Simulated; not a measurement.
**CoW3: a scan of the volume**

The task, for CoW3: follow energy and moments against volume.

Program: an electronic-structure code. Level of theory: DFT PBE, scalar-relativistic, plane waves, PAW. These are calculated values, not measurements.

2 further runs of the same task are left out: 2 set aside as unsound or not needed. Runs told in other sessions of the task aren't counted.

**1. The structure to begin with**

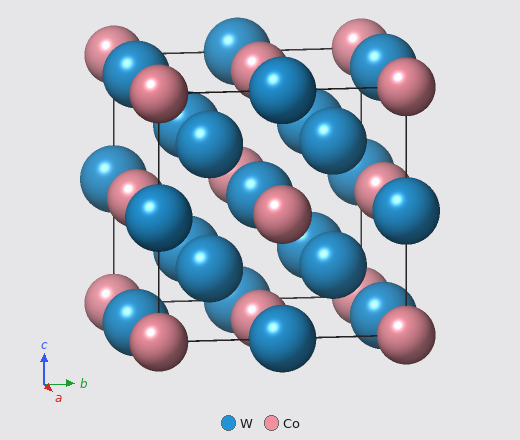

The starting structure, seen slightly off an axis (tungsten blue, cobalt pink). Atoms on the faces are drawn again on the opposite ones. The cell drawn here is the conventional one.

Coordinates:

```cif
data_structure
_symmetry_space_group_name_H-M 'Fm-3m'
_symmetry_Int_Tables_number 225
_cell_length_a 6.2128
_cell_length_b 6.2128
_cell_length_c 6.2128
_cell_angle_alpha 90.000
_cell_angle_beta 90.000
_cell_angle_gamma 90.000
_cell_volume 239.81
loop_
_atom_site_label
_atom_site_type_symbol
_atom_site_symmetry_multiplicity
_atom_site_Wyckoff_symbol
_atom_site_fract_x
_atom_site_fract_y
_atom_site_fract_z
_atom_site_occupancy
W1 W 8 c 0.25000 0.75000 0.75000 1
W2 W 4 b 0.50000 0.00000 0.00000 1
Co1 Co 4 a 0.00000 0.00000 0.00000 1
```

This cell was relaxed beforehand with the same method: volume 14.99 Å³/atom, gap on the mesh none (metal), site moments up to 1.3 μB.

The structure is invented: a known structure type filled with these elements, not a reported compound.

**2. V/V0 = 0.8, start: ferromagnetic**

input.yaml reads:

```yaml
crystal:
  lattice:
    - [0.0, 2.8837198205, 2.8837198205]
    - [2.8837198205, 0.0, 2.8837198205]
    - [2.8837198205, 2.8837198205, 0.0]
  atoms:
    - { symbol: W, position: [0.25, 0.25, 0.25] }
    - { symbol: W, position: [0.75, 0.75, 0.75] }
    - { symbol: W, position: [0.5, 0.5, 0.5] }
    - { symbol: Co, position: [0.0, 0.0, 0.0], spin: 2.0 }
basis:
  ecutwfc: 420
kpoints:
  mp_grid: { grid: [12, 12, 12] }
hamiltonian:
  xc: pbe
scf:
  occupations: { method: gaussian, width: 0.1 }
  lower_state_search: "off"
output:
  forces: true
  stress: true
  eigenvalues: true
  populations: true
magnetization:
  spin_polarized: true
```

Command:

```
> dft run input.yaml --threads 1 --pin off --max-ram 2560MiB --backend cpu --events-out ev --progress --plain --runs-dir out
```

Log, cut to the lines that bear on the results:

```text
Warning: RAYON_NUM_THREADS=1 ignored (pool sized by the plan → 1); use --threads N
[...]
Pseudopotentials: kind: paw
Pseudopotential: W, paw, valence charge 14, recommended cutoff 420 eV (normal), W.paw
Pseudopotential: Co, paw, valence charge 17, recommended cutoff 420 eV (normal), Co.paw
Functional definition: PBE
[...]
Crystal: 4 atoms, lattice volume = 47.961 Å³
Basis set: ecut = 420 eV, 941 PW (Γ), exchange–correlation on 60×60×60 points (8 copies of the dense FFT grid, shifted against one another)
Bands: 37, of which v1, the nominal top of the filled ones, is band 30 counted from 1 (29 counted from 0)
Symmetry: 48 space group operations
Space group: Fm-3m (ITA 225), of the structure as read, at distance tolerance 3.6e-5 Å
[...]
Fermi energy:    27.326637 eV
[...]
--- Forces (eV/Å), atoms counted from 1 ---
  atom   1  W      0.00000000     0.00000000    -0.00000000
  atom   2  W      0.00000000     0.00000000    -0.00000000
  atom   3  W      0.00000000    -0.00000000     0.00000000
  atom   4  Co    -0.00000000     0.00000000    -0.00000000
[...]
--- Stress (GPa, compression-positive) ---
       94.832530       0.000000      -0.000000
        0.000000      94.832530      -0.000000
       -0.000000      -0.000000      94.832530
  P = ⅓ Tr σ = 94.8325 GPa (948.325 kbar)
--- Band table (eV; the first three rows and the last of 144) ---
[...]
--- Löwdin populations: 4 sites ---
  site symbol       q [e]    m [muB]
     0      W     13.9061     0.1325
     1      W     13.9061     0.1325
     2      W     14.1174     0.0260
     3     Co     16.5749     0.7172
  spilling = 0.008398 (of n_electrons = 59.000000)
```

Wall time 60 s (1 thread of Intel Xeon at 2.50GHz (Skylake/Cascade Lake), shared host); peak memory 0.48 GiB.

This run gives -9069.1857 eV/atom at zero smearing, pressure 94.83 GPa and no gap on the mesh. Site moments in spheres: W +0.09 (×2), Co +0.75 μB; cell moment 0.99 μB.

**3. V/V0 = 0.86, start: ferromagnetic**

input.yaml: that of step 2 with these lines changed.

```diff
@@ -2,5 +2,5 @@
   lattice:
-    - [0.0, 2.8837198205, 2.8837198205]
-    - [2.8837198205, 0.0, 2.8837198205]
-    - [2.8837198205, 2.8837198205, 0.0]
+    - [0.0, 2.9540820283, 2.9540820283]
+    - [2.9540820283, 0.0, 2.9540820283]
+    - [2.9540820283, 2.9540820283, 0.0]
   atoms:
```

Command:

```
> dft run input.yaml --threads 1 --pin off --max-ram 2560MiB --backend cpu --events-out ev --progress --plain --runs-dir out
```

Log, cut to the lines that bear on the results:

```text
[...]
SCF converged after 17 iterations
Magnetization: 1.1273 μB (30.0637 up, 28.9363 down)
Absolute magnetization: 1.2089 μB (∫|ρ↑−ρ↓|, with the PAW one-centre terms)
Spin contamination: 0.0463 ħ² per cell (⟨S²⟩ above its minimum at these occupations)
[...]
       54.966199       0.000000       0.000000
        0.000000      54.966199      -0.000000
        0.000000      -0.000000      54.966199
  P = ⅓ Tr σ = 54.9662 GPa (549.662 kbar)
--- Band table (eV; the first three rows and the last of 144) ---
[...]
--- Löwdin populations: 4 sites ---
  site symbol       q [e]    m [muB]
     0      W     13.8929     0.1339
     1      W     13.8929     0.1339
     2      W     14.1014     0.0208
     3     Co     16.5699     0.8595
  spilling = 0.009203 (of n_electrons = 59.000000)
```

It took 60 s on 1 thread of Intel Xeon at 2.50GHz (Skylake/Cascade Lake), shared host; peak memory 0.5 GiB.

This run gives -9069.6000 eV/atom at zero smearing, pressure 54.97 GPa and no gap on the mesh. Site moments in spheres: W +0.09 (×2), Co +0.89 μB; cell moment 1.13 μB.

**4. V/V0 = 0.92, start: ferromagnetic**

input.yaml: that of step 3 with these lines changed.

```diff
@@ -2,5 +2,5 @@
   lattice:
-    - [0.0, 2.9540820283, 2.9540820283]
-    - [2.9540820283, 0.0, 2.9540820283]
-    - [2.9540820283, 2.9540820283, 0.0]
+    - [0.0, 3.0212431302, 3.0212431302]
+    - [3.0212431302, 0.0, 3.0212431302]
+    - [3.0212431302, 3.0212431302, 0.0]
   atoms:
```

Command:

```
> dft run input.yaml --threads 1 --pin off --max-ram 2560MiB --backend cpu --events-out ev --progress --plain --runs-dir out
```

Log:

```text
Warning: RAYON_NUM_THREADS=1 ignored (pool sized by the plan → 1); use --threads N
Engine: dft, x86_64-unknown-linux-gnu
[... 4 set-up lines as earlier in the session ...]
  parameter kappa = 0.804
  parameter beta = 0.06672455060314922
  exchange = pbe_x(kappa = kappa, mu = beta*pi^2/3)
  correlation = pbe_c(beta = beta)
Crystal: 4 atoms, lattice volume = 55.155 Å³
Basis set: ecut = 420 eV, 1067 PW (Γ), exchange–correlation on 60×60×60 points (8 copies of the dense FFT grid, shifted against one another)
Bands: 37, of which v1, the nominal top of the filled ones, is band 30 counted from 1 (29 counted from 0)
[... 1 set-up line as earlier in the session ...]
Space group: Fm-3m (ITA 225), of the structure as read, at distance tolerance 3.8e-5 Å
Magnetic group: BNS 225.116 (UNI 1618), of the structure as read, at distance tolerance 3.8e-5 Å
k-points: 72 of 1728
Non-local potential: W, projectors of the file, l = 0: 3, l = 1: 2, l = 2: 2, l = 3: 1
Non-local potential: Co, projectors of the file, l = 0: 3, l = 1: 2, l = 2: 3, l = 3: 1
PAW form: soft (Blöchl's): semilocal exchange-correlation on the pseudo side does not see the compensation charge
PAW one-centre angular grid: W, 590 points (default); XC on 64 Gauss nodes
PAW one-centre angular grid: Co, 590 points (default); XC on 64 Gauss nodes
Initial density: superposition of atomic densities (chi_scale 0.1, normalization cell)
Starting moments: Σ|m| = 2 μB on 1 of 4 sites
Initial wavefunctions: pseudopotential atomic-orbital guess
Functional: x = pbe(κ = 0.804, μ = 0.2195149727645171), c = pbe(β = 0.06672455060314922)
SCF iter   1: F=—  HF=-36280.041821 eV  |F-HF|=—  |Δ(HF+E_count)|=         —  Δρ=9.99e-2 (↑3.72e-2 ↓9.99e-2)  dr2=7.05e0  dr2_m=1.53e0  M=0.984 μB ∫|m|=1.117 μB  β_m=0.30  ethr=3.10e-3  ⟨swp⟩=5.5  Hψ=17621  notcnv=0
preconditioner: auto → Kerker (q_TF=auto, 2.759 Å⁻¹)  [metal: Δε(μ)=0.004 eV  Ē_g=5.917 eV  σ=0.100 eV  W_gap=0.02  n_scr=14 (ndim 8)  ℏωp=26.0 eV  f_vac=0.000  D(μ)=3.43/eV (n_scr^D=26)]
spin=Collinear: Kerker preconditioning applied to the charge; magnetization (m = ρ↑ − ρ↓) channel mixes plain (no charge-response kernel on spin).
SCF iter   2: F=—  HF=-36279.807542 eV  |F-HF|=—  |Δ(HF+E_count)|=   2.34e-1  Δρ=6.45e-2 (↑6.43e-2 ↓6.45e-2)  dr2=5.54e0  dr2_m=4.95e-2  M=1.652 μB ∫|m|=1.757 μB  β_m=0.30  ethr=3.10e-3  ⟨swp⟩=2.1  Hψ=8313  notcnv=0  defer=277
SCF iter   3: F=—  HF=-36279.493269 eV  |F-HF|=—  |Δ(HF+E_count)|=   3.14e-1  Δρ=4.74e-2 (↑2.45e-2 ↓4.74e-2)  dr2=1.61e0  dr2_m=4.19e-1  M=1.157 μB ∫|m|=1.301 μB  β_m=0.30  ethr=3.10e-3  ⟨swp⟩=2.0  Hψ=7495  notcnv=0  defer=270
SCF iter   4: F=—  HF=-36279.275362 eV  |F-HF|=—  |Δ(HF+E_count)|=   2.18e-1  Δρ=1.54e-2 (↑1.54e-2 ↓8.24e-3)  dr2=2.19e-1  dr2_m=2.66e-2  M=1.443 μB ∫|m|=1.561 μB  β_m=0.30  ethr=2.73e-3  ⟨swp⟩=2.5  Hψ=9217  notcnv=0  defer=248
SCF iter   5: F=—  HF=-36279.279613 eV  |F-HF|=—  |Δ(HF+E_count)|=   4.25e-3  Δρ=1.75e-2 (↑7.46e-3 ↓1.75e-2)  dr2=6.79e-2  dr2_m=7.31e-2  M=1.303 μB ∫|m|=1.433 μB  β_m=0.30  ethr=3.70e-4  ⟨swp⟩=2.0  Hψ=7246  notcnv=0  defer=250
SCF iter   6: F=—  HF=-36279.285388 eV  |F-HF|=—  |Δ(HF+E_count)|=   5.77e-3  Δρ=7.77e-3 (↑7.77e-3 ↓6.31e-3)  dr2=4.41e-3  dr2_m=2.43e-2  M=1.350 μB ∫|m|=1.474 μB  β_m=1.00  ethr=1.15e-4  ⟨swp⟩=1.8  Hψ=6089  notcnv=0  defer=250
SCF iter   7: F=—  HF=-36279.294664 eV  |F-HF|=—  |Δ(HF+E_count)|=   9.28e-3  Δρ=4.21e-3 (↑1.08e-3 ↓4.21e-3)  dr2=4.97e-3  dr2_m=3.48e-3  M=1.326 μB ∫|m|=1.459 μB  β_m=0.30  ethr=7.48e-6  ⟨swp⟩=2.0  Hψ=9257  notcnv=0  defer=250
SCF iter   8: F=—  HF=-36279.296517 eV  |F-HF|=—  |Δ(HF+E_count)|=   1.85e-3  Δρ=3.23e-3 (↑1.76e-3 ↓3.23e-3)  dr2=1.12e-3  dr2_m=3.14e-3  M=1.323 μB ∫|m|=1.452 μB  β_m=0.30  ethr=7.48e-6  ⟨swp⟩=1.4  Hψ=5389  notcnv=0  defer=247
Mixer restart at iter 8: flushing history
spin-set hold released at iteration 8 (site moments contracting): the magnetisation degrees of freedom join the quasi-Newton model from the next iteration; the mixer history was flushed
SCF iter   9: F=—  HF=-36279.297931 eV  |F-HF|=—  |Δ(HF+E_count)|=   1.41e-3  Δρ=2.57e-3 (↑2.57e-3 ↓1.67e-3)  dr2=3.29e-4  dr2_m=2.24e-3  M=1.325 μB ∫|m|=1.451 μB  β_m=0.65  ethr=1.90e-6  ⟨swp⟩=1.6  Hψ=5829  notcnv=0  defer=247
SCF iter  10: F=—  HF=-36279.303191 eV  |F-HF|=—  |Δ(HF+E_count)|=   5.26e-3  Δρ=1.02e-2 (↑1.36e-3 ↓1.02e-2)  dr2=5.82e-2  dr2_m=1.03e-2  M=1.269 μB ∫|m|=1.391 μB  β_m=0.27  ethr=5.58e-7  ⟨swp⟩=2.4  Hψ=10045  notcnv=0  defer=246  recentre
SCF iter  11: F=—  HF=-36279.300175 eV  |F-HF|=—  |Δ(HF+E_count)|=   3.02e-3  Δρ=2.02e-3 (↑2.02e-3 ↓1.09e-3)  dr2=3.30e-4  dr2_m=1.21e-3  M=1.308 μB ∫|m|=1.427 μB  β_m=0.57  ethr=5.58e-7  ⟨swp⟩=2.3  Hψ=10076  notcnv=0  defer=241
SCF iter  12: F=—  HF=-36279.301252 eV  |F-HF|=—  |Δ(HF+E_count)|=   1.08e-3  Δρ=3.22e-4 (↑6.91e-5 ↓3.22e-4)  dr2=3.51e-5  dr2_m=1.49e-5  M=1.276 μB ∫|m|=1.382 μB  β_m=0.78  ethr=5.58e-7  ⟨swp⟩=2.0  Hψ=9297  notcnv=0  defer=238
SCF iter  13: F=—  HF=-36279.301275 eV  |F-HF|=—  |Δ(HF+E_count)|=   2.27e-5  Δρ=3.66e-4 (↑7.04e-5 ↓3.66e-4)  dr2=7.52e-5  dr2_m=1.48e-5  M=1.273 μB ∫|m|=1.379 μB  β_m=0.78  ethr=5.95e-8  ⟨swp⟩=1.8  Hψ=5576  notcnv=0  defer=234
SCF iter  14: F=—  HF=-36279.301281 eV  |F-HF|=—  |Δ(HF+E_count)|=   6.11e-6  Δρ=2.20e-4 (↑9.46e-5 ↓2.20e-4)  dr2=4.53e-5  dr2_m=2.47e-6  M=1.269 μB ∫|m|=1.375 μB  β_m=0.71  ethr=5.95e-8  ⟨swp⟩=1.9  Hψ=5848  notcnv=0  defer=234
SCF iter  15: F=—  HF=-36279.301279 eV  |F-HF|=—  |Δ(HF+E_count)|=   2.09e-6  Δρ=5.35e-5 (↑2.25e-5 ↓5.35e-5)  dr2=2.33e-6  dr2_m=1.46e-7  M=1.270 μB ∫|m|=1.376 μB  β_m=0.86  ethr=5.95e-8  ⟨swp⟩=1.7  Hψ=5336  notcnv=0  defer=234
SCF iter  16: F=—  HF=-36279.301279 eV  |F-HF|=—  |Δ(HF+E_count)|=   1.87e-8  Δρ=3.43e-5 (↑1.14e-5 ↓3.43e-5)  dr2=8.99e-7  dr2_m=7.03e-8  M=1.270 μB ∫|m|=1.376 μB  β_m=0.93  ethr=3.95e-9  ⟨swp⟩=1.0  Hψ=5081  notcnv=0  defer=234
SCF iter  17: F=-36279.301279 eV  HF=-36279.301279 eV  |F-HF|=7.11e-9  |Δ(HF+E_count)|=   3.65e-8  Δρ=2.43e-6 (↑2.43e-6 ↓2.04e-6)  dr2=9.72e-9  dr2_m=6.56e-10  M=1.270 μB ∫|m|=1.376 μB  ethr=1.69e-10  ⟨swp⟩=8.5  Hψ=19419  notcnv=0
SCF 1 converged in 17 iterations: F = -36279.301279 eV  dr2 = 9.72e-9
SCF converged after 17 iterations
Magnetization: 1.2697 μB (30.1349 up, 28.8651 down)
Absolute magnetization: 1.3776 μB (∫|ρ↑−ρ↓|, with the PAW one-centre terms)
Spin contamination: 0.0652 ħ² per cell (⟨S²⟩ above its minimum at these occupations)
Per-site moments (μB) at R_I (Å): [(0.09499046080440328, 1.0792952369769968), (0.0949904608044032, 1.0792952369769968), (0.01666629814082013, 1.0792952369769968), (1.0395496135725948, 1.0792952369769968)]
Free energy (F): -36279.301279 eV
Harris-Foulkes:  -36279.301279 eV  (|F-HF|=7.11e-9)
Internal energy: -36279.283365 eV  (E = F + TS)
E sigma→0 (E₀):  -36279.292322 eV
Entropy (-TS):   -0.017914 eV (-4.479 meV/atom)
Fermi energy:    23.410489 eV
--- Per-component energies (eV) ---
  E_band       = -382.898345
  E_kinetic    = 1816.365993
  E_local      = -4751.932285  (includes V_loc(G=0)·N_el)
  E_nonlocal   = 457.341391
  E_hartree    = 1943.115776
  E_xc         = -964.094428
  E_vxc        = -927.316668  (∫ρ·V_xc dr)
  E_paw        = -27203.152499  (= ΣΔE_a)
  E_vpaw       = -863.583717  (= ΣTr[D̂ρ^β])
  E_aug_tail   = -0.000096  (compensation charges beyond the density's cutoff)
  E_ewald      = -7576.927216
  E_smearing   = -0.017914  (= −TS)
  E_closure    = 0.000000  (closes the sum)
  Σ components = -36279.301279   (vs F -36279.301279, Δ=0.00e0)
--- Forces (eV/Å), atoms counted from 1 ---
  atom   1  W     -0.00000000     0.00000000     0.00000000
  atom   2  W      0.00000000    -0.00000000     0.00000000
  atom   3  W      0.00000000     0.00000000     0.00000000
  atom   4  Co    -0.00000000     0.00000000     0.00000000
  max |Σ_I F_I| component: 5.09e-17 eV/Å
--- Stress (GPa, compression-positive) ---
       26.213067       0.000000      -0.000000
        0.000000      26.213067       0.000000
        0.000000      -0.000000      26.213067
  P = ⅓ Tr σ = 26.2131 GPa (262.131 kbar)
--- Band table (eV; the first three rows and the last of 144) ---
  k-point 0 ↑: bands = ["-72.6074", "-50.6713", "-50.5768", "-50.1148", "-35.8801", "-35.8801", "-35.8801", "-15.1665", "-15.1665", "-15.1665", "-15.0899", "-15.0899", "-15.0899", "-14.1790", "-14.1790", "-14.1790", "13.5265", "17.2948", "17.2948", "19.7550", "19.7550", "19.7550", "20.2880", "20.2880", "20.2880", "21.5624", "21.5624", "21.5624", "22.1487", "22.1487", "26.7131", "26.7131", "27.0419", "27.0419", "27.0419", "27.3575", "27.3575"]
  k-point 1 ↑: bands = ["-72.6074", "-50.6686", "-50.5777", "-50.1168", "-35.8801", "-35.8801", "-35.8800", "-15.2284", "-15.1977", "-15.1977", "-15.0619", "-15.0619", "-15.0137", "-14.1945", "-14.1754", "-14.1754", "13.6595", "17.3729", "17.3729", "19.4853", "19.7059", "19.7059", "20.3371", "20.3371", "20.3722", "21.5182", "21.5182", "21.6702", "22.1779", "22.1779", "26.4570", "26.5984", "26.5984", "26.7242", "26.7242", "27.5312", "27.5312"]
  k-point 2 ↑: bands = ["-72.6073", "-50.6608", "-50.5803", "-50.1223", "-35.8801", "-35.8801", "-35.8799", "-15.2884", "-15.2482", "-15.2482", "-15.0201", "-15.0201", "-14.9196", "-14.2317", "-14.1656", "-14.1656", "14.0461", "17.6014", "17.6014", "19.0729", "19.6264", "19.6264", "20.2999", "20.4084", "20.4084", "21.3600", "21.3600", "21.9188", "22.2985", "22.2985", "25.2348", "25.9885", "25.9885", "26.5913", "26.5913", "27.5724", "27.5724"]
  k-point 71 ↓: bands = ["-71.3670", "-50.5506", "-50.5506", "-50.1529", "-34.6706", "-34.6699", "-34.6699", "-15.5449", "-15.2300", "-15.2300", "-15.0658", "-14.6721", "-14.6665", "-14.1893", "-14.1893", "-14.0589", "17.4669", "17.6615", "17.6615", "18.1862", "20.6032", "20.6777", "20.6777", "20.8261", "20.9551", "21.2812", "21.2812", "21.5622", "23.1414", "23.5073", "23.5073", "24.6841", "25.6729", "26.2259", "26.3024", "26.6633", "26.6633"]
--- Löwdin populations: 4 sites ---
  site symbol       q [e]    m [muB]
     0      W     13.8825     0.1381
     1      W     13.8825     0.1381
     2      W     14.0811     0.0166
     3     Co     16.5649     1.0029
  spilling = 0.009981 (of n_electrons = 59.000000)
```

Wall time 51 s (1 thread of Intel Xeon at 2.50GHz (Skylake/Cascade Lake), shared host); peak memory 0.51 GiB.

This run gives -9069.8231 eV/atom at zero smearing, pressure 26.21 GPa and no gap on the mesh. Site moments in spheres: W +0.09 (×2), Co +1.04 μB; cell moment 1.27 μB.

(Part 1 of 4 ends here.)
